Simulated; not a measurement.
**Run report: SiH5SOF, geometry relaxation**

- system: SiH5SOF
- method: RHF/def2-SVP

The input holds or restrains some coordinates. It belongs to a series of runs on one base structure; here: pulled along the bonds that form and break, towards end A. Figures and captions count atoms from 1; the log counts them from 0 in places.

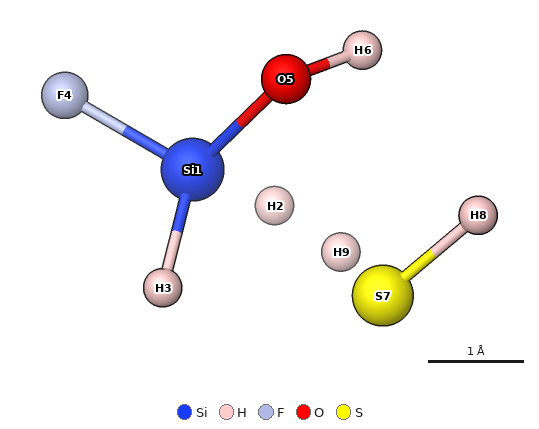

Fig. 1: The starting structure (ball-and-stick view, seen at a tilt; atoms are numbered from 1 in the order of the input). Bond lengths as drawn: F–Si 1.59 Å, H–O 1.01 Å, H–S 1.40 Å, H–Si 1.46 Å and O–Si 1.68 Å.

Results in brief

| quantity | value |
| --- | --- |
| outcome | converged under the restraints of the input |
| total energy | −23494.6309 eV |
| mean-field energy | −23494.6309 eV |
| largest force (length of the vector) at the end, held atoms and coordinates included | 1.266 eV/Å |
| hardware | 1 thread of Arm Neoverse V1, 24 GiB of memory available, shared host |
| wall time | 31 s |
| peak memory | 0.16 GiB |

Input file
```yaml
crystal:
  periodic: [false, false, false]
  atoms:
    - { symbol: Si, position_ang: [0.0, 0.0, 0.0] }
    - { symbol: H, position_ang: [0.0, 0.0, 1.81] }
    - { symbol: H, position_ang: [1.3768, 0.0, -0.4862] }
    - { symbol: F, position_ang: [-0.7489, 1.2974, -0.5295] }
    - { symbol: O, position_ang: [-0.7913, -1.3709, -0.5594] }
    - { symbol: H, position_ang: [-1.2459, -1.8365, 0.2129] }
    - { symbol: S, position_ang: [1.2839, -1.9497, 0.7757] }
    - { symbol: H, position_ang: [0.4989, -3.103, 0.6585] }
    - { symbol: H, position_ang: [0.5231, -0.7943, 1.8802] }
basis:
  gaussian: { orbitals: def2-SVP }
hamiltonian:
  xc: hf
relax:
  f_tol: 0.15
  max_steps: 25
  restrain:
    - { distance: [0, 6], at: 3.36, k: 30.0 }
    - { distance: [8, 1], at: 1.86, k: 30.0 }
    - { distance: [0, 1], at: 1.46, k: 30.0 }
    - { distance: [8, 6], at: 1.4, k: 30.0 }
```

Command:
```bash
dft run input.yaml --threads 1 --pin off --max-ram 2048MiB --backend cpu --events-out ev --progress --plain --runs-dir out
```

Log
```
The last accepted step is kept in [file] (removed where the run ends without a failure and the disk answers)
Engine: dft, aarch64-unknown-linux-gnu
Functional definition: HF
  exchange = exact_x
  correlation = 0
899 factors; integrals over basis functions are off by at most 4.9e-4 eV
mean field evaluation 1: about -23485.8926 eV, gradient 4.1e1 eV
mean field evaluation 2: about -23485.8943 eV, gradient 4.1e1 eV
mean field evaluation 4: about -23489.6259 eV, gradient 3.0e0 eV
mean field evaluation 8: about -23489.6666 eV, gradient 1.3e-1 eV
mean field -23489.66684934 eV, -863.2293348450 hartree, gradient 9.0e-6 eV, S^2 0.000000; 0 other end points of the search recorded, 0 dependent functions left out
the calculation of the forces begins
reference -23489.66684934 eV, -863.2293348450 hartree; 26, 26 occupied and 63, 63 virtual orbitals, 899 factors
relax step   1: F+E_penalty+E_count = -23489.66684934 eV  Δ(F+E_penalty+E_count) = +0.000e0 eV  max|allowed force component| = 3.519e0 eV/Å  E_restraint = 28.36603133 eV  max|allowed force component, restraints' pulls added| = 3.181e1 eV/Å  Δτ_max = 0.0000 Å  (32 SCF iters, accepted)
  distance Si 0 - S 6 = 2.4600 Å
  distance H 8 - H 1 = 0.9537 Å
  distance Si 0 - H 1 = 1.8100 Å
  distance H 8 - S 6 = 1.7702 Å
these checks for a lower state are left out or cut short: starts, cluster_reference, orbital_swaps, neighbouring_geometries, increment
900 factors; integrals over basis functions are off by at most 5.6e-4 eV
mean field evaluation 16: about -23491.3728 eV, gradient 2.1e-2 eV
mean field -23491.37278498 eV, -863.2920268238 hartree, gradient 5.5e-5 eV, S^2 0.000000; 0 other end points of the search recorded, 0 dependent functions left out
[... from here on the field's lines of each further geometry are left out, up to the last ...]
relax step   2: F+E_penalty+E_count = -23491.37278498 eV  Δ(F+E_penalty+E_count) = -1.706e0 eV  max|allowed force component| = 3.599e0 eV/Å  E_restraint = 13.02519513 eV  max|allowed force component, restraints' pulls added| = 2.259e1 eV/Å  Δτ_max = 0.1949 Å  (29 SCF iters, accepted)
relax step   3: F+E_penalty+E_count = -23492.66053655 eV  Δ(F+E_penalty+E_count) = -1.288e0 eV  max|allowed force component| = 5.207e0 eV/Å  E_restraint = 4.23528057 eV  max|allowed force component, restraints' pulls added| = 1.166e1 eV/Å  Δτ_max = 0.1948 Å  (29 SCF iters, accepted)
relax step   4: F+E_penalty+E_count = -23493.66142094 eV  Δ(F+E_penalty+E_count) = -1.001e0 eV  max|allowed force component| = 5.332e0 eV/Å  E_restraint = 0.57228477 eV  max|allowed force component, restraints' pulls added| = 4.046e0 eV/Å  Δτ_max = 0.1948 Å  (28 SCF iters, accepted)
relax step   5: F+E_penalty+E_count = -23494.15032493 eV  Δ(F+E_penalty+E_count) = -4.889e-1 eV  max|allowed force component| = 3.106e0 eV/Å  E_restraint = 0.01642591 eV  max|allowed force component, restraints' pulls added| = 2.603e0 eV/Å  Δτ_max = 0.1946 Å  (29 SCF iters, accepted)
relax step   6: F+E_penalty+E_count = -23494.45883202 eV  Δ(F+E_penalty+E_count) = -3.085e-1 eV  max|allowed force component| = 1.521e0 eV/Å  E_restraint = 0.01183182 eV  max|allowed force component, restraints' pulls added| = 1.544e0 eV/Å  Δτ_max = 0.2000 Å  (29 SCF iters, accepted)
relax step   7: F+E_penalty+E_count = -23494.56458973 eV  Δ(F+E_penalty+E_count) = -1.058e-1 eV  max|allowed force component| = 1.005e0 eV/Å  E_restraint = 0.01773721 eV  max|allowed force component, restraints' pulls added| = 5.111e-1 eV/Å  Δτ_max = 0.1999 Å  (28 SCF iters, accepted)
relax step   8: F+E_penalty+E_count = -23494.58878707 eV  Δ(F+E_penalty+E_count) = -2.420e-2 eV  max|allowed force component| = 9.297e-1 eV/Å  E_restraint = 0.02074539 eV  max|allowed force component, restraints' pulls added| = 3.207e-1 eV/Å  Δτ_max = 0.2000 Å  (29 SCF iters, accepted)
relax step   9: F+E_penalty+E_count = -23494.60862557 eV  Δ(F+E_penalty+E_count) = -1.984e-2 eV  max|allowed force component| = 9.765e-1 eV/Å  E_restraint = 0.02006576 eV  max|allowed force component, restraints' pulls added| = 2.942e-1 eV/Å  Δτ_max = 0.1999 Å  (29 SCF iters, accepted)
relax step  10: F+E_penalty+E_count = -23494.57781929 eV  Δ(F+E_penalty+E_count) = +3.081e-2 eV  max|allowed force component| = 2.157e0 eV/Å  E_restraint = 0.02029783 eV  max|allowed force component, restraints' pulls added| = 2.157e0 eV/Å  Δτ_max = 0.1908 Å  (32 SCF iters, rejected (line search))
relax step  11: F+E_penalty+E_count = -23494.61913305 eV  Δ(F+E_penalty+E_count) = -1.051e-2 eV  max|allowed force component| = 9.621e-1 eV/Å  E_restraint = 0.02015471 eV  max|allowed force component, restraints' pulls added| = 9.562e-2 eV/Å  Δτ_max = 0.0953 Å  (23 SCF iters, accepted)
relax step  12: F+E_penalty+E_count = -23494.61996987 eV  Δ(F+E_penalty+E_count) = -8.368e-4 eV  max|allowed force component| = 9.375e-1 eV/Å  E_restraint = 0.02025324 eV  max|allowed force component, restraints' pulls added| = 8.887e-1 eV/Å  Δτ_max = 0.0977 Å  (23 SCF iters, accepted)
relax step  13: F+E_penalty+E_count = -23494.62879789 eV  Δ(F+E_penalty+E_count) = -8.828e-3 eV  max|allowed force component| = 9.731e-1 eV/Å  E_restraint = 0.01968443 eV  max|allowed force component, restraints' pulls added| = 2.035e-1 eV/Å  Δτ_max = 0.1500 Å  (29 SCF iters, accepted)
the calculation of the forces begins
reference -23494.63091895 eV, -863.4117610386 hartree; 26, 26 occupied and 63, 63 virtual orbitals, 899 factors
relax step  14: F+E_penalty+E_count = -23494.63091895 eV  Δ(F+E_penalty+E_count) = -2.121e-3 eV  max|allowed force component| = 9.469e-1 eV/Å  E_restraint = 0.02076320 eV  max|allowed force component, restraints' pulls added| = 5.386e-2 eV/Å  Δτ_max = 0.0855 Å  (23 SCF iters, accepted)
  distance Si 0 - S 6 = 3.3726 Å
  distance H 8 - H 1 = 1.8744 Å
  distance Si 0 - H 1 = 1.4634 Å
  distance H 8 - S 6 = 1.3683 Å
899 factors; integrals over basis functions are off by at most 8.8e-4 eV
mean field evaluation 96: about -23494.6310 eV, gradient 1.6e-1 eV
```

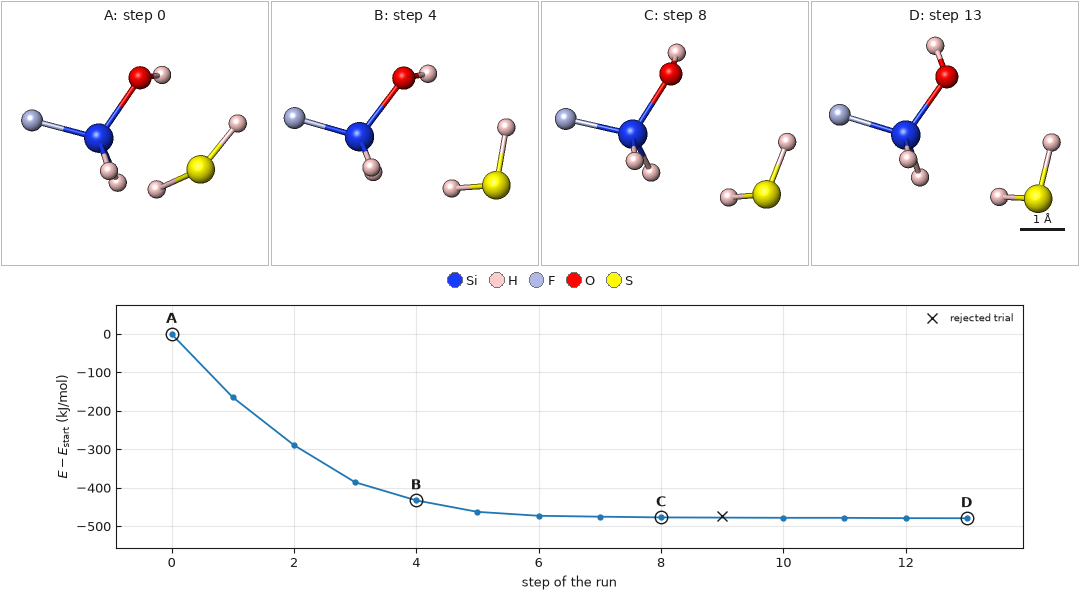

Fig. 2: Frames of the restrained relaxation (ball-and-stick view, seen on its broad side) above the curves, on which the letters mark them (the first geometry is step 0 here and step 1 in the log).

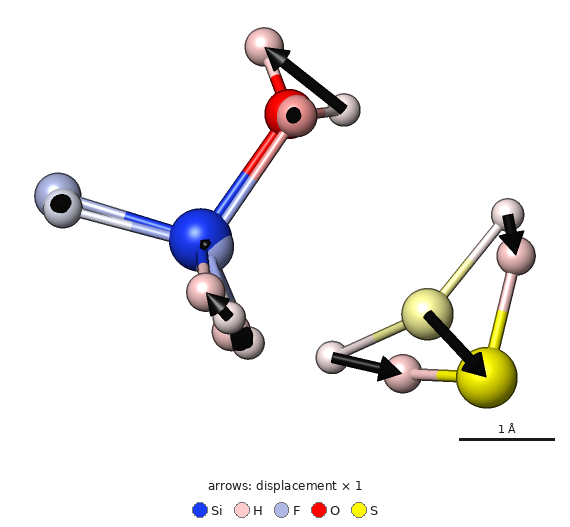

Fig. 3: Start (faint) and end (solid) with the displacements as black arrows, at true length (ball-and-stick view, seen on its broad side). The two geometries are laid on each other by the best rigid fit. After 13 geometry steps the energy has fallen by 479.0 kJ/mol. The largest force component goes from 3.5 to 0.95 eV/Å. The line search rejected the trial step at point 9 (counted from 0) and went back. The atom that moves furthest after the best rigid fit is H6 (1.09 Å). Largest moves by element: H 1.09 Å, S 0.96 Å, F 0.26 Å, O 0.16 Å, Si 0.10 Å. Among the contacts that change: S7–H9 1.770 → 1.368 Å, Si1–H2 1.810 → 1.463 Å, S7–H8 1.400 → 1.334 Å, O5–H6 1.010 → 0.945 Å. New bonds form: S7–H9 (1.77 → 1.37 Å). Among the angles that change: H8–S7–H9 110.4° → 93.9°, Si1–O5–H6 109.5° → 119.5°, H2–Si1–H3 109.5° → 113.5°. (Atoms are counted from 1 in the order of the input.)

```
mean field -23494.63091895 eV, -863.4117610386 hartree, gradient 3.5e-5 eV, S^2 0.000000; 1 other end points of the search recorded, 0 dependent functions left out
the calculation of the forces begins
reference -23494.63091895 eV, -863.4117610386 hartree; 26, 26 occupied and 63, 63 virtual orbitals, 899 factors
Total energy: -23494.63091895 eV, -863.4117610386 hartree
Atom 0 at    -0.086241     0.049713    -0.019286 Å, force    -0.226676     0.255765    -0.235078 eV/Å
Atom 1 at     0.102532     0.093087     1.431205 Å, force    -0.176519     0.346313    -0.052292 eV/Å
Atom 2 at     1.159750     0.152551    -0.772147 Å, force     0.026600    -0.018768    -0.007387 eV/Å
Atom 3 at    -0.998713     1.328208    -0.383661 Å, force    -0.016699     0.003854    -0.013719 eV/Å
Atom 4 at    -0.925573    -1.284129    -0.475010 Å, force     0.044202     0.026812     0.026827 eV/Å
Atom 5 at    -1.870224    -1.258934    -0.486652 Å, force     0.000936    -0.016902    -0.001951 eV/Å
Atom 6 at     1.785353    -2.321215     1.480881 Å, force    -0.430966     0.367569     0.535999 eV/Å
Atom 7 at     0.828204    -3.045715     0.899793 Å, force    -0.020112    -0.017728     0.004958 eV/Å
Atom 8 at     0.901511    -1.470565     2.087076 Å, force     0.799234    -0.946915    -0.257358 eV/Å
Dipole moment:    -0.296159    -0.156313     0.119908 e Å
```

Trajectory as extended XYZ (Å, eV, eV/Å), 12 of the 14 frames kept, from step=1 to step=14
```
9
Properties=species:S:1:pos:R:3:forces:R:3 step=1 energy=-23489.66685
Si    0.0000    0.0000    0.0000    0.9573  -2.4263  -0.4101
H     0.0000    0.0000    1.8100   -1.0362   1.7246  -1.3614
H     1.3768    0.0000   -0.4862   -0.4195   1.7563  -0.0227
F    -0.7489    1.2974   -0.5295   -0.3858   0.1719   0.6028
O    -0.7913   -1.3709   -0.5594   -3.5195   1.0522   2.3154
H    -1.2459   -1.8365    0.2129    1.2182   1.1420  -2.7270
S     1.2839   -1.9497    0.7757    1.6614  -2.9649   2.7815
H     0.4989   -3.1030    0.6585    0.7293   1.4628   0.5379
H     0.5231   -0.7943    1.8802    0.7949  -1.9186  -1.7164
9
Properties=species:S:1:pos:R:3:forces:R:3 step=2 energy=-23491.37278
Si   -0.0550    0.0691    0.0142    1.6372  -2.9171   1.0208
H    -0.0793    0.1217    1.7229   -0.7145   0.9832  -2.5489
H     1.3629    0.0183   -0.4823   -1.1169   1.1067   0.2429
F    -0.7698    1.3267   -0.5362   -1.2326   1.6888  -0.5404
O    -0.8122   -1.3454   -0.5448   -1.6440   1.2705   2.2108
H    -1.2405   -1.8306    0.1988    0.6772   0.9019  -1.9188
S     1.3662   -2.0612    0.8887    0.6024  -0.4780   2.9104
H     0.4995   -3.1004    0.6634    0.2939   1.0428   0.7212
H     0.6247   -0.9551    1.8376    1.4972  -3.5987  -2.0981
9
Properties=species:S:1:pos:R:3:forces:R:3 step=3 energy=-23492.66054
Si   -0.1130    0.1498    0.0325    3.1018  -5.2074   1.1825
H    -0.1399    0.2110    1.6248   -0.5462   0.5871  -1.9820
H     1.3432    0.0257   -0.4767   -1.6044   1.0345   0.4302
F    -0.7941    1.3632   -0.5555   -2.1361   3.2583  -1.4822
O    -0.8133   -1.3249   -0.5223   -0.7503   1.9433   1.6176
H    -1.2378   -1.8226    0.1860    0.2299   0.5326  -1.0587
S     1.4311   -2.1462    0.9881    0.2211   0.1061   2.2147
H     0.4995   -3.0904    0.6731    0.2245   0.9317   0.6579
H     0.7210   -1.1226    1.8123    1.2598  -3.1861  -1.5799
9
Properties=species:S:1:pos:R:3:forces:R:3 step=5 energy=-23494.15032
Si   -0.1057    0.1931   -0.0352   -1.6936  -3.1060   1.2554
H    -0.1458    0.2160    1.4411   -0.2363   0.4229  -0.0682
H     1.1907    0.1460   -0.4742    2.1596   0.2984  -1.0203
F    -0.8462    1.4419   -0.5813   -1.0386   1.6447  -0.8065
O    -0.8824   -1.2282   -0.5158    0.3777   1.3195   0.3176
H    -1.2746   -1.7618    0.1581   -0.1696   0.1653  -0.1552
S     1.5989   -2.3700    1.2572   -1.0971   0.2883   0.5267
H     0.5439   -3.0402    0.7150    0.7214   0.4072   0.3478
H     0.8180   -1.3538    1.7973    0.9765  -1.4403  -0.3973
9
Properties=species:S:1:pos:R:3:forces:R:3 step=6 energy=-23494.45883
Si   -0.0955    0.1551   -0.0708   -0.5731  -1.5209   0.5547
H    -0.0742    0.1125    1.3983   -0.1563   0.4313  -0.0051
H     1.2163    0.2147   -0.6275    0.6220   0.1576  -0.4871
F    -0.9051    1.4418   -0.4851   -0.5685   0.9451  -0.3972
O    -0.8986   -1.2023   -0.5848    0.1752   0.4122   0.2287
H    -1.4187   -1.6912    0.0388    0.0024   0.2355  -0.2587
S     1.6317   -2.3636    1.3317   -0.6876   0.2883   0.5726
H     0.5777   -3.0144    0.7987    0.3818   0.2197   0.2019
H     0.8631   -1.4096    1.9629    0.8041  -1.1689  -0.4099
9
Properties=species:S:1:pos:R:3:forces:R:3 step=7 energy=-23494.56459
Si   -0.0969    0.1126   -0.0650   -0.1055   0.1833  -0.3697
H    -0.0062    0.0615    1.3964   -0.2221   0.3382  -0.0399
H     1.1828    0.2263   -0.7467    0.1347  -0.0398  -0.0332
F    -0.9105    1.4463   -0.4266   -0.1839   0.1762   0.0356
O    -0.9206   -1.1826   -0.6393   -0.2770  -0.2844   0.5111
H    -1.5598   -1.6113   -0.0782    0.2188   0.2656  -0.4239
S     1.6790   -2.3432    1.4098   -0.4454   0.3237   0.5979
H     0.6654   -3.0090    0.8463    0.0968   0.0425   0.0586
H     0.8634   -1.4577    2.0656    0.7837  -1.0052  -0.3365
9
Properties=species:S:1:pos:R:3:forces:R:3 step=8 energy=-23494.58879
Si   -0.0954    0.1305   -0.0707   -0.1877   0.1778  -0.3304
H    -0.0053    0.0701    1.3895   -0.1643   0.3909   0.0017
H     1.1878    0.2606   -0.7557   -0.0111  -0.0495   0.0073
F    -0.9348    1.4599   -0.4141   -0.0621   0.0067   0.0368
O    -0.9053   -1.1782   -0.6319   -0.2835  -0.1591   0.2953
H    -1.6255   -1.5484   -0.1321    0.2835   0.2369  -0.3207
S     1.7019   -2.3271    1.3783   -0.4936   0.2389   0.5779
H     0.7255   -3.1496    0.9751    0.1210   0.0872   0.0264
H     0.8476   -1.4748    2.0237    0.7978  -0.9297  -0.2943
9
Properties=species:S:1:pos:R:3:forces:R:3 step=9 energy=-23494.60863
Si   -0.1048    0.1060   -0.0682   -0.0901   0.2029  -0.2779
H     0.0107    0.0329    1.3889   -0.2025   0.3326  -0.0043
H     1.1694    0.2404   -0.7665    0.0159  -0.0341  -0.0035
F    -0.9485    1.4438   -0.3598   -0.1103   0.0649  -0.0208
O    -0.9179   -1.1829   -0.6627    0.2538   0.0857  -0.0466
H    -1.7292   -1.4575   -0.2769   -0.2942  -0.0599   0.0571
S     1.7367   -2.3200    1.3773   -0.2996   0.3534   0.6423
H     0.7520   -3.1633    1.0630   -0.0254   0.0311   0.0081
H     0.9282   -1.4565    2.0671    0.7524  -0.9765  -0.3545
9
Properties=species:S:1:pos:R:3:forces:R:3 step=10 energy=-23494.57782 accepted=F
Si   -0.1042    0.0772   -0.0492   -0.0310   0.3904  -0.2665
H     0.0185    0.0226    1.4091   -0.2006   0.2959  -0.0334
H     1.1689    0.2023   -0.7567   -0.0176   0.0208   0.0530
F    -0.9667    1.4087   -0.3376   -0.0367  -0.0389  -0.0304
O    -0.9054   -1.2132   -0.6484   -2.1568  -0.4601   0.5438
H    -1.8449   -1.3711   -0.4016    2.0236   0.3672  -0.5546
S     1.7790   -2.3213    1.3886   -0.3795   0.3919   0.6604
H     0.7599   -3.1247    1.0787    0.0054   0.0009  -0.0170
H     0.9916   -1.4375    2.0794    0.7933  -0.9680  -0.3553
9
Properties=species:S:1:pos:R:3:forces:R:3 step=12 energy=-23494.61997
Si   -0.0986    0.0774   -0.0442   -0.1607   0.2774  -0.2841
H     0.0275    0.0437    1.4142   -0.1873   0.3396  -0.0293
H     1.1722    0.1974   -0.7521    0.0094   0.0076   0.0179
F    -0.9752    1.3928   -0.3646   -0.0074  -0.0400  -0.0011
O    -0.9073   -1.2299   -0.6069   -0.8887  -0.1056   0.2392
H    -1.8354   -1.3432   -0.3904    0.8314   0.0974  -0.2309
S     1.7785   -2.3196    1.4047   -0.3934   0.3542   0.6095
H     0.7810   -3.1255    1.0357    0.0098   0.0068  -0.0144
H     0.9539   -1.4500    2.0658    0.7869  -0.9375  -0.3069
9
Properties=species:S:1:pos:R:3:forces:R:3 step=13 energy=-23494.62880
Si   -0.0775    0.0795   -0.0193   -0.3759   0.1498  -0.2330
H     0.1276    0.1312    1.4293   -0.1637   0.3515  -0.0518
H     1.1555    0.1961   -0.7859    0.0835   0.0191  -0.0325
F    -1.0226    1.3370   -0.3758    0.0227  -0.0007  -0.0090
O    -0.8901   -1.2743   -0.4647   -0.0754  -0.0023   0.0196
H    -1.8364   -1.3063   -0.4718    0.1507   0.0681   0.0202
S     1.7591   -2.3305    1.4547   -0.4069   0.3899   0.5589
H     0.8091   -3.1150    0.9461   -0.0329  -0.0023  -0.0124
H     0.8717   -1.4746    2.0495    0.7979  -0.9731  -0.2599
9
Properties=species:S:1:pos:R:3:forces:R:3 step=14 energy=-23494.63092
Si   -0.0862    0.0497   -0.0193   -0.2267   0.2558  -0.2351
H     0.1025    0.0931    1.4312   -0.1765   0.3463  -0.0523
H     1.1598    0.1526   -0.7721    0.0266  -0.0188  -0.0074
F    -0.9987    1.3282   -0.3837   -0.0167   0.0039  -0.0137
O    -0.9256   -1.2841   -0.4750    0.0442   0.0268   0.0268
H    -1.8702   -1.2589   -0.4867    0.0009  -0.0169  -0.0020
S     1.7854   -2.3212    1.4809   -0.4310   0.3676   0.5360
H     0.8282   -3.0457    0.8998   -0.0201  -0.0177   0.0050
H     0.9015   -1.4706    2.0871    0.7992  -0.9469  -0.2574
```
